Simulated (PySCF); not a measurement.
# N2H (SMILES [N]=N): U-wB97X-V/STO-3G

What is the energy change on altering one bond length of N2H at U-wB97X-V/STO-3G? The job is set up through a Python script.

Program for the calculation: PySCF 2.14.0.

10 further runs of the same task are left out: 10 set aside as unsound or not needed.

## 1. The system as given

N2H has 3 atoms, charge 0, and is taken as a doublet. SMILES: `[N]=N`. Geometry: relaxed at GFN2-xTB.

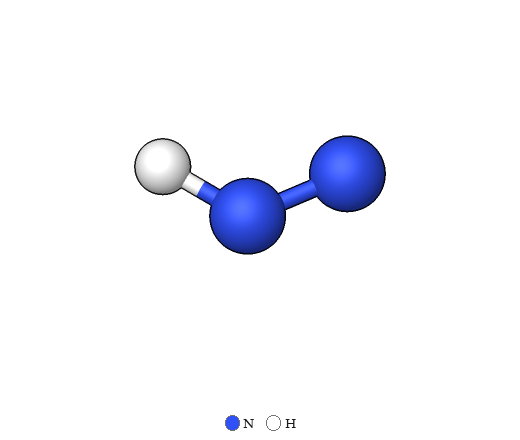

Viewed from a chosen angle; nitrogen blue, hydrogen white.

## 2. The energy at U-wB97X-V/STO-3G

Input file job.py:

```python
# dinitrogen monohydride
from pyscf import gto, dft

mol = gto.Mole()
mol.atom = [
    ('N', (0.715210, -0.640440, 0.325220)),
    ('N', (-0.243160, -0.185380, -0.152740)),
    ('H', (-0.472040, 0.825820, -0.172480)),
]
mol.spin = 1
mol.verbose = 3
mol.basis = 'sto-3g'
mol.max_memory = 1860
mol.build()

myscf = dft.UKS(mol)
myscf.xc = 'wb97x-v'
myscf.conv_tol = 1e-10
myscf.grids.level = 5
myscf.nlcgrids.level = 1
myscf.kernel()
if not myscf.converged:
    myscf = myscf.newton().run(myscf.mo_coeff, myscf.mo_occ)

etot = myscf.e_tot
print('E = %.10f Eh' % etot)
```

Command:

```sh
$ OMP_NUM_THREADS=1 python job.py
```

The log of the run:

```text
WARN: HOMO -0.0395646345981899 >= LUMO -0.0395646345981889

converged SCF energy = -108.531520160546  <S^2> = 0.75265066  2S+1 = 2.0026489
E = -108.5315201605 Eh
```

Wall time 9.3 s (1 thread of Arm Neoverse V1, shared host); peak memory 0.16 GiB.

## 3. The distorted shape at the same level

Input file input.py:

```python
from pyscf import gto, dft

mol = gto.M(
    atom='N 0.898305 -1.449360 0.341011; N -0.060065 -0.994300 -0.136949; H -0.472040 0.825820 -0.172480',
    basis='sto-3g',
    charge=0,
    spin=1,
    max_memory=1860,
    verbose=3,
)

calc0 = dft.UKS(mol)
calc0.xc = 'wb97x-v'
calc0.conv_tol = 1e-10
calc0.grids.level = 5
calc0.nlcgrids.level = 1
calc0.kernel()
if not calc0.converged:
    calc0 = calc0.newton().run(calc0.mo_coeff, calc0.mo_occ)

energy = calc0.e_tot
print('E(%s) = %.9f' % ('WB97X-V', energy))
```

Command:

```sh
$ OMP_NUM_THREADS=1 python input.py
```

The log of the run:

```text
WARN: HOMO -0.102603300009147 >= LUMO -0.102603300009146

converged SCF energy = -108.506334607746  <S^2> = 0.75610257  2S+1 = 2.0060933
E(WB97X-V) = -108.506334608
```

Wall time 11 s (1 thread of Arm Neoverse V1, shared host); peak memory 0.17 GiB.

## 4. What came out

Level: U-wB97X-V/STO-3G.

| quantity | value |
| --- | --- |
| first shape: total energy | -108.53152 Eh |
| first shape: dipole moment | 1.92 D |
| first shape: HOMO energy (highest over α and β) | -5.94 eV |
| first shape: LUMO energy (lowest over α and β) | 4.15 eV |
| first shape: ⟨S²⟩ | 0.753 |
| distorted shape: total energy | -108.50633 Eh |
| distorted shape: dipole moment | 0.15 D |
| distorted shape: HOMO energy (highest over α and β) | -8.26 eV |
| distorted shape: LUMO energy (lowest over α and β) | 3.40 eV |
| distorted shape: ⟨S²⟩ | 0.756 |
| energy change with the N2–H3 bond stretched from 1.037 to 1.867 Å | 0.685 eV |

**Reading.** With the N2–H3 bond stretched from 1.037 to 1.867 Å the energy rises by 0.69 eV (15.8 kcal/mol). The first shape isn't relaxed at this level, so the change isn't measured from a minimum. The minimal basis adds a large error of its own.
